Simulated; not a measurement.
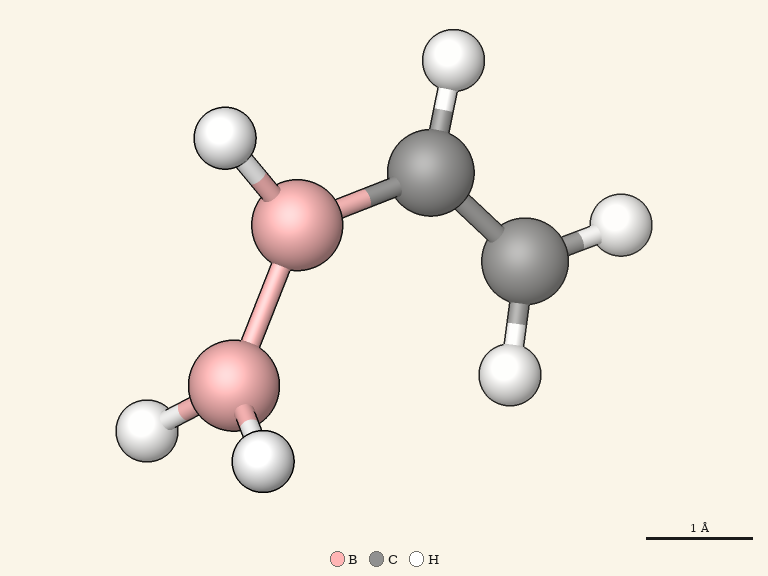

Ball-and-stick drawing of a structure.

The computed structure is the end point of a PBE0-D4/def2-TZVP optimisation. No frequency run is at hand to confirm it as a minimum.

**Count the atoms of each element.**

C2H6B2, 10 atoms: 2 carbon, 6 hydrogen and 2 boron.

**Count the bonded pairs by element.**

3 C–H, 3 B–H, 1 B–B, 1 C–B, 1 C–C. Sticks follow a distance rule.

The parts below concern this one geometry. Atoms keep their numbers from picture to picture.

**Geometry**

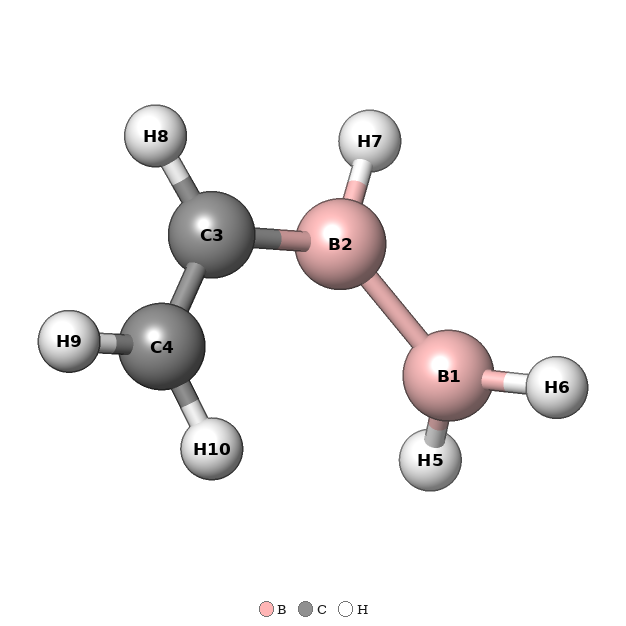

Numbered structure. No frequency run is at hand to confirm it as a minimum.

Which atoms are bonded, and how long are the bonds?

| bond | length (Å) |
| --- | --- |
| B1–B2 | 1.642 |
| B1–H5 | 1.201 |
| B1–H6 | 1.201 |
| B2–C3 | 1.544 |
| B2–H7 | 1.211 |
| C3–C4 | 1.338 |
| C3–H8 | 1.089 |
| C4–H9 | 1.087 |
| C4–H10 | 1.087 |

**Electronic properties**

No frequency run is at hand to confirm it as a minimum. Level of theory: RKS PBE0-D4/def2-TZVPP.

What does the calculation give?

- HOMO energy (Kohn–Sham orbital): −8.06 eV
- LUMO energy (Kohn–Sham orbital): −1.99 eV
- HOMO–LUMO gap: 6.07 eV
- dispersion correction: −12.5 kJ/mol

**Dipole moment**

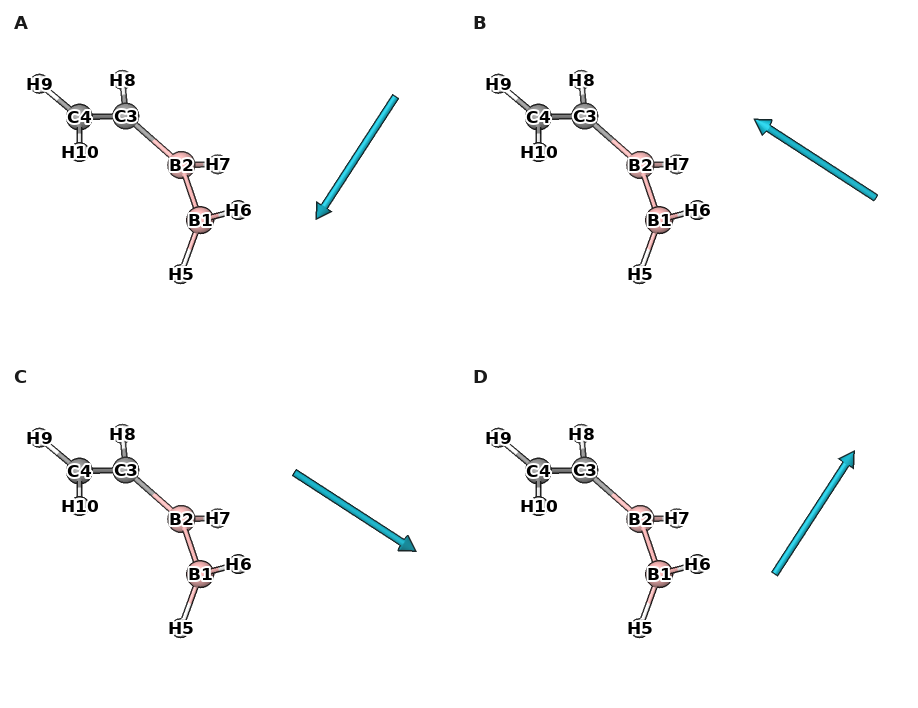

The same molecule four times, each with an arrow. No frequency run is at hand to confirm it as a minimum. Level of theory: RKS PBE0-D4/def2-TZVP.

**Which arrow points along the dipole moment, from the negative to the positive end?**

B. The dipole moment is 1.26 D; it points from the side of H5, H6 to the side of H9 (the outermost atoms at the two ends).

**Charges**

The questions are on Mulliken charges. No frequency run is at hand to confirm it as a minimum. Properties computed with RKS PBE0-D4/def2-TZVP.

**Which atom carries the highest charge (most positive or least negative)?**

H9, H10 (0.13 e).

**And the lowest?**

C3 (−0.21 e).

Give the Mulliken charges atom by atom.

```csv
atom,value (e)
B1,−0.14
B2,0.06
C3,−0.21
C4,−0.17
H5,0.03
H6,0.03
H7,0.02
H8,0.12
H9,0.13
H10,0.13
```

Mulliken values depend strongly on the basis set and can even reverse the polarity of a bond.

Wall times with 10 atoms in the input: PBE0-D4/def2-TZVPP, 2.2 s; PBE0-D4/def2-TZVP, 18 s. They ran on 2 threads of Intel Xeon 6975P-C. Launch command: `dft run in.yaml --threads 2 --pin off --events-out ev --progress --plain --max-ram 4352MiB`. This isn't a like-for-like benchmark. The hosts were shared, and the program was a development build.
